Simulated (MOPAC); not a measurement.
# Si3H6 (SMILES [SiH2]1[SiH2][SiH2]1) at PM6

Aim: the vertical ionisation energy of Si3H6 at PM6, from 2 runs. 

Program for the calculation: MOPAC 23.2.5.

7 further runs of the same task are left out: 7 set aside as unsound or not needed.

### 1 The system as given

Si3H6 has 9 atoms, charge 0, and is taken as a singlet. As SMILES, `[SiH2]1[SiH2][SiH2]1`. Geometry: optimised at PM6.

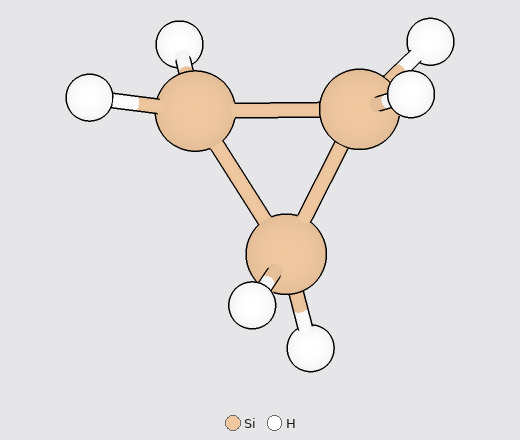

The structure, seen from a chosen angle (silicon light orange, hydrogen white).

### 2 Vibrational wavenumbers at PM6

h6si3.mop

```
PM6 THERMO(298,398,100) FORCE THREADS=1 AUX(PRECISION=6)
job H6Si3

Si    -1.098038 1    -0.112157 1    -0.545556 1
Si     0.859182 1     0.674975 1    -0.553835 1
Si     0.270290 1    -0.569707 1     1.044377 1
H     -1.500785 1    -1.358299 1    -1.321745 1
H     -2.339579 1     0.753554 1    -0.614040 1
H      2.016655 1     0.808161 1    -1.511534 1
H      0.662008 1     2.087486 1     0.022172 1
H      0.588944 1    -2.057067 1     1.105956 1
H      0.337148 1    -0.141862 1     2.496288 1
```

Started as:

```console
$ mopac h6si3.mop
```

h6si3.out:

```text
MOPAC v23.2.5
PM6 CALCULATION RESULTS
[...]
           Empirical Formula: H6 Si3  =     9 atoms
      MOLECULAR POINT GROUP   :   Cs
[...]
 DIPOLE           X         Y         Z       TOTAL
 POINT-CHG.    -0.074     0.044    -0.141     0.165
 HYBRID         0.180    -0.106     0.095     0.230
 SUM            0.106    -0.063    -0.046     0.132
          GRADIENT NORM =   0.00934
[...]
          ZERO POINT ENERGY      28.505 KCAL/MOL
[...]
 FREQUENCY           115.46         Si1 -- H 4         +20.1% (238.2%)      6.6%
[...]
 FREQUENCY           129.10         Si2 -- H 6         +34.9% (284.7%)      2.1%
[...]
 FREQUENCY          2038.15         Si1 -- H 4         +31.8% ( 56.6%)     99.1%
[...]
 FREQUENCY          2068.25         Si1 -- H 5         +32.8% ( 57.2%)     99.1%
[...]
 FREQUENCY          2068.92         Si3 -- H 9         +32.2% ( 56.7%)     99.1%
[...]
 FREQUENCY          2074.99         Si2 -- H 6         +88.9% ( 94.4%)     99.8%
[...]
   TEMP. (K)   PARTITION FUNCTION   H.O.F.    ENTHALPY  HEAT CAPACITY ENTROPY
                                   KCAL/MOL   CAL/MOLE    CAL/K/MOL  CAL/K/MOL
 298.00  VIB.     0.1921D+02                  2585.7123    18.4632    14.5501
         ROT.     0.8129D+05                   888.2803     2.9808    25.4477
         INT.     0.1562D+07                  3473.9926    21.4440    39.9978
         TRA.     0.8296D+27                  1480.4672     4.9680    39.4118
         TOT.                       37.575    4954.4598    26.4120    79.4096
 298.00  VIB.     0.1921D+02                  2585.7123    18.4632    14.5501
         ROT.     0.8129D+05                   888.2803     2.9808    25.4477
[...]
           FORCE CONSTANT IN CARTESIAN COORDINATES (Millidynes/A)
    ATOM   CHEMICAL       X               Y               Z
   NUMBER   SYMBOL  FORCE CONSTANT  FORCE CONSTANT  FORCE CONSTANT
      1      Si        3.455132        2.042574        3.180850
      2      Si        3.647285        2.184659        3.088745
      3      Si        1.408973        4.088747        3.180837
      4       H        0.878032        0.205997        1.717742
      5       H        0.881980        0.644429        1.303479
      6       H        1.447693        0.613127        0.792265
      7       H        0.316668        0.206114        2.197961
      8       H        0.220966        0.863041        1.717764
      9       H        0.205645        1.320798        1.303445
[...]
 * JOB ENDED NORMALLY *
[...]
```

Wall time 0.32 s (1 thread of Intel Xeon Platinum 8259CL at 2.50GHz (Skylake/Cascade Lake), shared host).

### 3 The doublet cation: the energy at PM6

run.mop

```
PM6 UHF 1SCF DOUBLET DISP CHARGE=1 AUX(PRECISION=6) T=10M THREADS=1
PM6 energy

Si    -1.098038 +1    -0.112157 +1    -0.545556 +1
Si     0.859182 +1     0.674975 +1    -0.553835 +1
Si     0.270290 +1    -0.569707 +1     1.044377 +1
H     -1.500785 +1    -1.358299 +1    -1.321745 +1
H     -2.339579 +1     0.753554 +1    -0.614040 +1
H      2.016655 +1     0.808161 +1    -1.511534 +1
H      0.662008 +1     2.087486 +1     0.022172 +1
H      0.588944 +1    -2.057067 +1     1.105956 +1
H      0.337148 +1    -0.141862 +1     2.496288 +1
```

Started as:

```console
$ mopac run.mop
```

run.out:

```text
MOPAC v23.2.5
PM6 CALCULATION RESULTS
[...]
           Empirical Formula: H6 Si3  =     9 atoms
      MOLECULAR POINT GROUP   :   Cs
[...]
     SCF FIELD WAS ACHIEVED
[...]
                              SUM =        231.61774 KCAL/MOL = FINAL HEAT OF FORMATION
          TOTAL ENERGY            =       -290.37950 EV
          ELECTRONIC ENERGY       =       -900.22710 EV
          CORE-CORE REPULSION     =        609.84760 EV
          COSMO AREA              =        135.10 SQUARE ANGSTROMS
          COSMO VOLUME            =        134.51 CUBIC ANGSTROMS
          IONIZATION POTENTIAL    =         12.782621 EV
          ALPHA SOMO LUMO (EV)    =        -12.971 -5.960
          BETA  SOMO LUMO (EV)    =        -12.783 -8.196
          NO. OF ALPHA ELECTRONS  =          9
          NO. OF BETA  ELECTRONS  =          8
          MOLECULAR WEIGHT        =         90.3039         POINT GROUP:  Cs
[...]
                             CARTESIAN COORDINATES
   1   Si       -1.098038000    -0.112157000    -0.545556000
   2   Si        0.859182000     0.674975000    -0.553835000
   3   Si        0.270290000    -0.569707000     1.044377000
   4    H       -1.500785000    -1.358299000    -1.321745000
   5    H       -2.339579000     0.753554000    -0.614040000
   6    H        2.016655000     0.808161000    -1.511534000
   7    H        0.662008000     2.087486000     0.022172000
   8    H        0.588944000    -2.057067000     1.105956000
   9    H        0.337148000    -0.141862000     2.496288000
           Empirical Formula: H6 Si3  =     9 atoms
      MOLECULAR POINT GROUP   :   Cs
[...]
              NET ATOMIC CHARGES AND DIPOLE CONTRIBUTIONS
  ATOM NO.   TYPE          CHARGE      No. of ELECS.   s-Pop       p-Pop       d-Pop
    1         Si           0.393992        3.6060     1.23445     1.96704     0.40452
    2         Si           0.411998        3.5880     1.28343     1.88641     0.41817
    3         Si           0.394122        3.6059     1.23464     1.96671     0.40452
    4          H          -0.020763        1.0208     1.02076
    5          H          -0.023974        1.0240     1.02397
    6          H          -0.071193        1.0712     1.07119
    7          H          -0.039140        1.0391     1.03914
    8          H          -0.020883        1.0209     1.02088
    9          H          -0.024159        1.0242     1.02416
 DIPOLE           X         Y         Z       TOTAL
 POINT-CHG.    -0.394    -0.347     0.236     0.575
 HYBRID         0.813     0.614    -0.518     1.143
 SUM            0.420     0.267    -0.282     0.572
[...]
                    (S**2)  =    0.757822
[...]
 * JOB ENDED NORMALLY *
[...]
```

Run time: 0.04 s. Hardware: 1 thread of Intel Xeon Platinum 8259CL at 2.50GHz (Skylake/Cascade Lake), shared host.

### 4 Summary of results

At PM6:

| quantity | value |
| --- | --- |
| run 2, PM6: heat of formation | 37.6 kcal/mol |
| run 2, PM6: lowest harmonic wavenumber | 115 cm⁻¹ |
| run 2, PM6: highest harmonic wavenumber | 2075 cm⁻¹ |
| run 2, PM6: zero-point energy | 119.3 kJ/mol |
| doublet cation: total energy | -10.67125 Eh |
| doublet cation: HOMO energy (over α and β) | -12.78 eV |
| doublet cation: LUMO energy (over α and β) | -8.20 eV |
| doublet cation: heat of formation | 231.6 kcal/mol |
| doublet cation: ⟨S²⟩ | 0.758 |
| vertical ionisation energy (to the doublet cation) | 8.414 eV |

The vertical ionisation energy comes to 8.41 eV (812 kJ/mol). All 21 modes (run 2, PM6) are real, so the shape is a minimum at this level.
